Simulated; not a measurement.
**Geometry relaxation of GeH$_{3}$ClO$_{2}$F$_{2}$ (part 1 of 2)**

- system: GeH$_{3}$ClO$_{2}$F$_{2}$
- method: RKS BLYP-D4/def2-SVP

The input holds or restrains some coordinates. It belongs to a series of runs on one base structure; here: pulled along the bonds that form and break, towards end B.

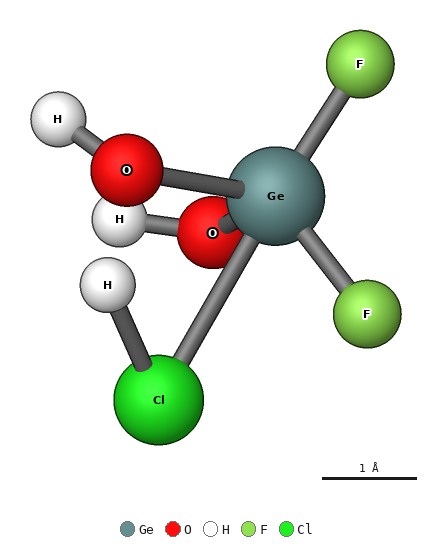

The input geometry (ball-and-stick view, seen at a tilt). Sticks mark near contacts.

### Results in brief

```json
{"quantity": "outcome", "value": "converged under the restraints of the input"}
{"quantity": "total energy", "value": "−78603.3671 eV"}
{"quantity": "mean-field energy", "value": "−78602.9127 eV"}
{"quantity": "largest force (length of the vector) at the end, held atoms and coordinates included", "value": "0.660 eV/Å"}
{"quantity": "hardware", "value": "4 threads of Arm Neoverse V1, 24 GiB of memory available, shared host"}
{"quantity": "wall time", "value": "39 s (CPU time 2.4 min)"}
{"quantity": "peak memory", "value": "0.18 GiB"}
```

### Input file
```yaml
crystal:
  periodic: [false, false, false]
  atoms:
    - { symbol: Ge, position_ang: [0.0, 0.0, 0.0] }
    - { symbol: O, position_ang: [0.0, 0.0, 2.12] }
    - { symbol: H, position_ang: [-0.9095, -0.2814, 2.4571] }
    - { symbol: F, position_ang: [1.5842, 0.0, -0.5594] }
    - { symbol: F, position_ang: [-0.7913, 1.3709, -0.5594] }
    - { symbol: O, position_ang: [-0.8337, -1.4443, -0.5894] }
    - { symbol: H, position_ang: [-1.2883, -1.91, 0.183] }
    - { symbol: Cl, position_ang: [1.3153, -1.9973, 0.7946] }
    - { symbol: H, position_ang: [0.6933, -1.0528, 1.9346] }
basis:
  gaussian: { orbitals: def2-SVP }
hamiltonian:
  xc: blyp
  dispersion: d4
relax:
  f_tol: 0.15
  max_steps: 25
  restrain:
    - { distance: [0, 7], at: 2.22, k: 30.0 }
    - { distance: [8, 1], at: 1.01, k: 30.0 }
    - { distance: [0, 1], at: 2.97, k: 30.0 }
    - { distance: [8, 7], at: 2.57, k: 30.0 }
```

Run as:
```bash
dft run input.yaml --threads 4 --pin off --max-ram 5120MiB --backend cpu --events-out ev --progress --plain --runs-dir out
```

### Output
```
The last accepted step is kept in [file] (removed where the run ends without a failure and the disk answers)
Engine: dft, aarch64-unknown-linux-gnu
Functional definition: BLYP
  parameter beta = 0.0042
  parameter a = 0.04918
  parameter b = 0.132
  parameter c = 0.2533
  parameter d = 0.349
  exchange = b88_x(beta = beta)
  correlation = lyp_c(a = a, b = b, c = c, d = d)
1302 factors; their error is unknown
mean field evaluation 1: about -78586.5351 eV, gradient 9.1e1 eV
mean field evaluation 2: about -78518.9353 eV, gradient 2.0e2 eV
mean field evaluation 4: about -78599.7558 eV, gradient 1.9e1 eV
mean field evaluation 8: about -78600.3521 eV, gradient 2.7e-1 eV
mean field evaluation 16: about -78600.2788 eV, gradient 1.4e-3 eV
mean field -78600.27876079 eV, -2888.5069672765 hartree, gradient 5.2e-5 eV, S^2 0.000000; 0 other end points of the search recorded, 0 dependent functions left out
the calculation of the forces begins
reference -78600.27906391 eV, -2888.5069784161 hartree; 43, 43 occupied and 78, 78 virtual orbitals, 1302 factors
relax step   1: F+E_penalty+E_count = -78600.76280368 eV  Δ(F+E_penalty+E_count) = +0.000e0 eV  max|allowed force component| = 2.940e0 eV/Å  E_restraint = 27.17989309 eV  max|allowed force component, restraints' pulls added| = 2.363e1 eV/Å  Δτ_max = 0.0000 Å  (30 SCF iters, accepted)
  distance Ge 0 - Cl 7 = 2.5200 Å
  distance H 8 - O 1 = 1.2741 Å
  distance Ge 0 - O 1 = 2.1200 Å
  distance H 8 - Cl 7 = 1.6058 Å
these checks for a lower state are left out or cut short: starts, cluster_reference, orbital_swaps, neighbouring_geometries, increment
1302 factors; their error is unknown
mean field -78600.17481565 eV, -2888.5031473633 hartree, gradient 8.0e-6 eV, S^2 0.000000; 0 other end points of the search recorded, 0 dependent functions left out
[... from here on the field's lines of each further geometry are left out, up to the last ...]
relax step   2: F+E_penalty+E_count = -78600.65726712 eV  Δ(F+E_penalty+E_count) = +1.055e-1 eV  max|allowed force component| = 2.905e0 eV/Å  E_restraint = 12.40854536 eV  max|allowed force component, restraints' pulls added| = 1.522e1 eV/Å  Δτ_max = 0.1928 Å  (38 SCF iters, accepted)
relax step   3: F+E_penalty+E_count = -78600.70544014 eV  Δ(F+E_penalty+E_count) = -4.817e-2 eV  max|allowed force component| = 3.312e0 eV/Å  E_restraint = 3.91011823 eV  max|allowed force component, restraints' pulls added| = 8.949e0 eV/Å  Δτ_max = 0.1947 Å  (34 SCF iters, accepted)
relax step   4: F+E_penalty+E_count = -78601.38025582 eV  Δ(F+E_penalty+E_count) = -6.748e-1 eV  max|allowed force component| = 2.134e0 eV/Å  E_restraint = 0.34057200 eV  max|allowed force component, restraints' pulls added| = 2.399e0 eV/Å  Δτ_max = 0.1936 Å  (33 SCF iters, accepted)
relax step   5: F+E_penalty+E_count = -78602.04158348 eV  Δ(F+E_penalty+E_count) = -6.613e-1 eV  max|allowed force component| = 1.117e0 eV/Å  E_restraint = 0.02112584 eV  max|allowed force component, restraints' pulls added| = 1.117e0 eV/Å  Δτ_max = 0.1945 Å  (34 SCF iters, accepted)
relax step   6: F+E_penalty+E_count = -78602.36837837 eV  Δ(F+E_penalty+E_count) = -3.268e-1 eV  max|allowed force component| = 1.663e0 eV/Å  E_restraint = 0.01966349 eV  max|allowed force component, restraints' pulls added| = 1.738e0 eV/Å  Δτ_max = 0.1949 Å  (32 SCF iters, accepted)
relax step   7: F+E_penalty+E_count = -78602.59417816 eV  Δ(F+E_penalty+E_count) = -2.258e-1 eV  max|allowed force component| = 1.349e0 eV/Å  E_restraint = 0.01769181 eV  max|allowed force component, restraints' pulls added| = 1.349e0 eV/Å  Δτ_max = 0.1949 Å  (33 SCF iters, accepted)
relax step   8: F+E_penalty+E_count = -78602.79623917 eV  Δ(F+E_penalty+E_count) = -2.021e-1 eV  max|allowed force component| = 1.470e0 eV/Å  E_restraint = 0.01617510 eV  max|allowed force component, restraints' pulls added| = 1.470e0 eV/Å  Δτ_max = 0.1961 Å  (38 SCF iters, accepted)
relax step   9: F+E_penalty+E_count = -78602.95415086 eV  Δ(F+E_penalty+E_count) = -1.579e-1 eV  max|allowed force component| = 9.793e-1 eV/Å  E_restraint = 0.00975571 eV  max|allowed force component, restraints' pulls added| = 9.793e-1 eV/Å  Δτ_max = 0.2000 Å  (36 SCF iters, accepted)
relax step  10: F+E_penalty+E_count = -78603.05443947 eV  Δ(F+E_penalty+E_count) = -1.003e-1 eV  max|allowed force component| = 5.407e-1 eV/Å  E_restraint = 0.00795317 eV  max|allowed force component, restraints' pulls added| = 5.407e-1 eV/Å  Δτ_max = 0.2000 Å  (35 SCF iters, accepted)
relax step  11: F+E_penalty+E_count = -78603.13446015 eV  Δ(F+E_penalty+E_count) = -8.002e-2 eV  max|allowed force component| = 5.036e-1 eV/Å  E_restraint = 0.01636107 eV  max|allowed force component, restraints' pulls added| = 6.084e-1 eV/Å  Δτ_max = 0.1943 Å  (31 SCF iters, accepted)
relax step  12: F+E_penalty+E_count = -78603.18174991 eV  Δ(F+E_penalty+E_count) = -4.729e-2 eV  max|allowed force component| = 7.321e-1 eV/Å  E_restraint = 0.00780055 eV  max|allowed force component, restraints' pulls added| = 4.817e-1 eV/Å  Δτ_max = 0.1947 Å  (34 SCF iters, accepted)
relax step  13: F+E_penalty+E_count = -78603.22880270 eV  Δ(F+E_penalty+E_count) = -4.705e-2 eV  max|allowed force component| = 4.968e-1 eV/Å  E_restraint = 0.00670607 eV  max|allowed force component, restraints' pulls added| = 3.013e-1 eV/Å  Δτ_max = 0.1998 Å  (34 SCF iters, accepted)
relax step  14: F+E_penalty+E_count = -78603.25185195 eV  Δ(F+E_penalty+E_count) = -2.305e-2 eV  max|allowed force component| = 5.029e-1 eV/Å  E_restraint = 0.00797920 eV  max|allowed force component, restraints' pulls added| = 2.437e-1 eV/Å  Δτ_max = 0.0745 Å  (30 SCF iters, accepted)
relax step  15: F+E_penalty+E_count = -78603.26341497 eV  Δ(F+E_penalty+E_count) = -1.156e-2 eV  max|allowed force component| = 9.941e-1 eV/Å  E_restraint = 0.00771622 eV  max|allowed force component, restraints' pulls added| = 9.941e-1 eV/Å  Δτ_max = 0.1978 Å  (33 SCF iters, accepted)
relax step  16: F+E_penalty+E_count = -78603.28658838 eV  Δ(F+E_penalty+E_count) = -2.317e-2 eV  max|allowed force component| = 1.058e0 eV/Å  E_restraint = 0.00599646 eV  max|allowed force component, restraints' pulls added| = 9.195e-1 eV/Å  Δτ_max = 0.1940 Å  (30 SCF iters, accepted)
relax step  17: F+E_penalty+E_count = -78603.30421937 eV  Δ(F+E_penalty+E_count) = -1.763e-2 eV  max|allowed force component| = 9.988e-1 eV/Å  E_restraint = 0.00414980 eV  max|allowed force component, restraints' pulls added| = 8.448e-1 eV/Å  Δτ_max = 0.1442 Å  (30 SCF iters, accepted)
relax step  18: F+E_penalty+E_count = -78603.34297840 eV  Δ(F+E_penalty+E_count) = -3.876e-2 eV  max|allowed force component| = 5.647e-1 eV/Å  E_restraint = 0.01241345 eV  max|allowed force component, restraints' pulls added| = 4.174e-1 eV/Å  Δτ_max = 0.1996 Å  (36 SCF iters, accepted)
relax step  19: F+E_penalty+E_count = -78603.35483250 eV  Δ(F+E_penalty+E_count) = -1.185e-2 eV  max|allowed force component| = 4.802e-1 eV/Å  E_restraint = 0.01096534 eV  max|allowed force component, restraints' pulls added| = 3.216e-1 eV/Å  Δτ_max = 0.1138 Å  (30 SCF iters, accepted)
relax step  20: F+E_penalty+E_count = -78603.35575083 eV  Δ(F+E_penalty+E_count) = -9.183e-4 eV  max|allowed force component| = 4.824e-1 eV/Å  E_restraint = 0.01100198 eV  max|allowed force component, restraints' pulls added| = 3.472e-1 eV/Å  Δτ_max = 0.0060 Å  (30 SCF iters, accepted)
relax step  21: F+E_penalty+E_count = -78603.36096262 eV  Δ(F+E_penalty+E_count) = -5.212e-3 eV  max|allowed force component| = 7.013e-1 eV/Å  E_restraint = 0.01033948 eV  max|allowed force component, restraints' pulls added| = 1.642e-1 eV/Å  Δτ_max = 0.1169 Å  (30 SCF iters, accepted)
the calculation of the forces begins
reference -78602.91272413 eV, -2888.6037636440 hartree; 43, 43 occupied and 78, 78 virtual orbitals, 1302 factors
relax step  22: F+E_penalty+E_count = -78603.36679452 eV  Δ(F+E_penalty+E_count) = -5.832e-3 eV  max|allowed force component| = 5.610e-1 eV/Å  E_restraint = 0.01077462 eV  max|allowed force component, restraints' pulls added| = 3.161e-2 eV/Å  Δτ_max = 0.0514 Å  (29 SCF iters, accepted)
  distance Ge 0 - Cl 7 = 2.2033 Å
  distance H 8 - O 1 = 0.9922 Å
  distance Ge 0 - O 1 = 2.9593 Å
  distance H 8 - Cl 7 = 2.5726 Å
1302 factors; their error is unknown
mean field evaluation 192: about -78602.9124 eV, gradient 3.2e-5 eV
```

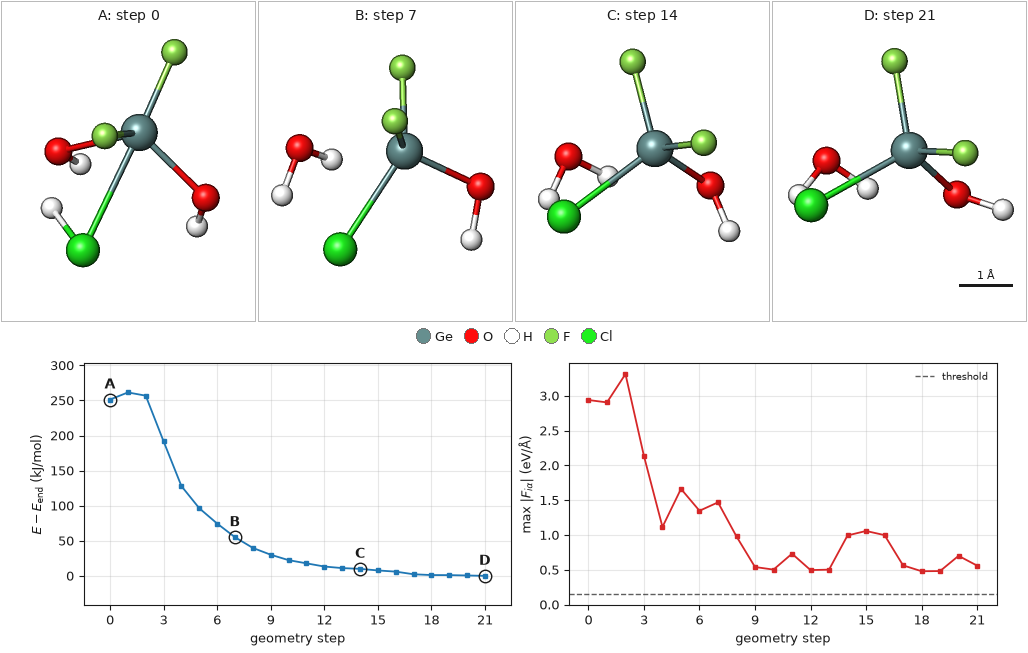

Frames of the restrained relaxation (ball-and-stick view, seen at a tilt) above the curves, on which the letters mark them (the first geometry is step 0 here and step 1 in the log).

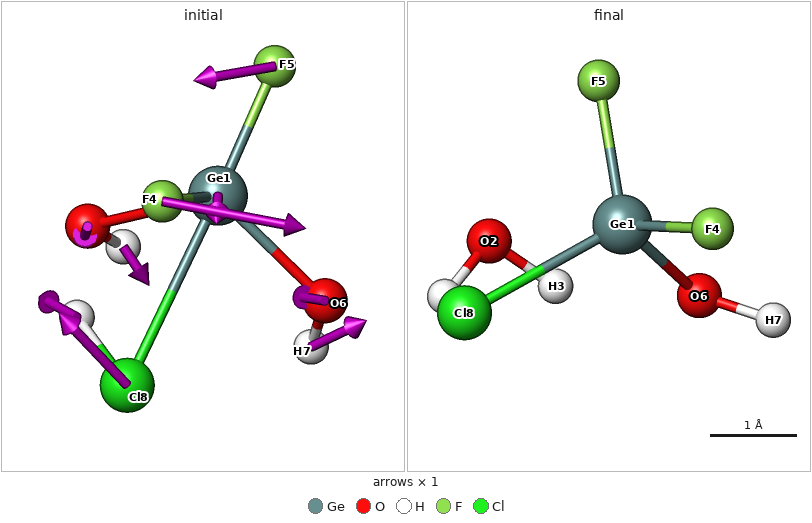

Before (left) and after (right) the restrained relaxation, at one scale (ball-and-stick view, seen at a tilt). The pink arrows give the displacements, at true length. After 21 geometry steps the energy has fallen by 251.2 kJ/mol. Largest force component: 2.9 eV/Å at the start, 0.56 eV/Å at the end. The atom that moves furthest after the best rigid fit is F4 (1.75 Å). By element the largest moves are F 1.75 Å, Cl 1.28 Å, H 0.94 Å, O 0.79 Å, Ge 0.55 Å. Among the contacts that change: Cl8–H9 1.606 → 2.573 Å, Ge1–O2 2.120 → 2.959 Å, Ge1–Cl8 2.520 → 2.203 Å, O2–H9 1.274 → 0.992 Å. New bonds form: O2–H9 (1.27 → 0.99 Å). Bonds break: Ge1–O2 (2.12 → 2.96 Å). Among the angles that change: F5–Ge1–Cl8 176.6° → 111.5°, O6–Ge1–Cl8 72.8° → 113.5°, F4–Ge1–Cl8 67.2° → 106.4°. (Atoms are counted from 1 in the order of the input.)

```
mean field -78602.91240887 eV, -2888.6037520582 hartree, gradient 5.9e-6 eV, S^2 0.000000; 1 other end points of the search recorded, 0 dependent functions left out
the calculation of the forces begins
reference -78602.91272413 eV, -2888.6037636440 hartree; 43, 43 occupied and 78, 78 virtual orbitals, 1302 factors
Total energy: -78603.36710978 eV, -2888.6204620088 hartree
Atom 0 at     0.432123    -0.357800    -0.196233 Å, force     0.287563    -0.193839     0.561036 eV/Å
Atom 1 at    -0.503227    -0.142783     2.603101 Å, force     0.494486    -0.378587    -0.218853 eV/Å
Atom 2 at    -1.194011    -0.751949     2.266197 Å, force     0.003206     0.012720     0.005456 eV/Å
Atom 3 at     0.836375    -0.659378    -1.871984 Å, force    -0.010598     0.007306     0.021596 eV/Å
Atom 4 at     0.339679     1.367353    -0.064321 Å, force    -0.000822     0.017574    -0.018107 eV/Å
Atom 5 at    -1.115091    -1.207049     0.061007 Å, force     0.020300     0.017820     0.011557 eV/Å
Atom 6 at    -1.380310    -1.637475    -0.779599 Å, force     0.001982    -0.002510    -0.010516 eV/Å
Atom 7 at     2.092393    -1.171564     1.001937 Å, force    -0.333223     0.173933    -0.339613 eV/Å
Atom 8 at     0.262069    -0.754255     2.760996 Å, force    -0.462895     0.345586    -0.012556 eV/Å
Dipole moment:    -0.218538    -0.586525    -0.043963 e Å
```

### Trajectory as extended XYZ (Å, eV, eV/Å), 22 frames, from step=1 to step=22
```
9
Properties=species:S:1:pos:R:3:forces:R:3 step=1 energy=-78600.76280
Ge    0.0000    0.0000    0.0000   -0.2239  -2.9397   2.1846
O     0.0000    0.0000    2.1200   -0.8632  -0.2134  -0.9947
H    -0.9095   -0.2814    2.4571    0.9681   0.3714  -0.3815
F     1.5842    0.0000   -0.5594    1.7484   2.4836  -1.8258
F    -0.7913    1.3709   -0.5594   -0.8062   1.7677  -0.3215
O    -0.8337   -1.4443   -0.5894   -2.5692   0.0519   0.1277
H    -1.2883   -1.9100    0.1830    0.7746   0.4776  -1.1438
Cl    1.3153   -1.9973    0.7946    1.0214  -2.0693   2.7074
H     0.6933   -1.0528    1.9346   -0.0499   0.0702  -0.3525
9
Properties=species:S:1:pos:R:3:forces:R:3 step=2 energy=-78600.65727
Ge    0.0332   -0.0704   -0.1087   -0.2735  -1.6158   2.2470
O     0.0118   -0.0009    2.2821    0.6419  -1.1915  -1.6142
H    -0.9188   -0.2835    2.4638    0.3779  -0.1207   0.1361
F     1.6226    0.0267   -0.5944    2.2533   2.6191  -2.0987
F    -0.7883    1.3693   -0.5563   -0.2058   0.6222   0.0569
O    -0.8700   -1.4615   -0.6113   -2.9052  -0.2823  -0.6574
H    -1.2830   -1.9083    0.1774    0.5553   0.1588  -0.7497
Cl    1.3458   -2.0498    0.6608    0.5360  -1.4158   2.3817
H     0.6165   -0.9366    2.0679   -0.9799   1.2261   0.2982
```
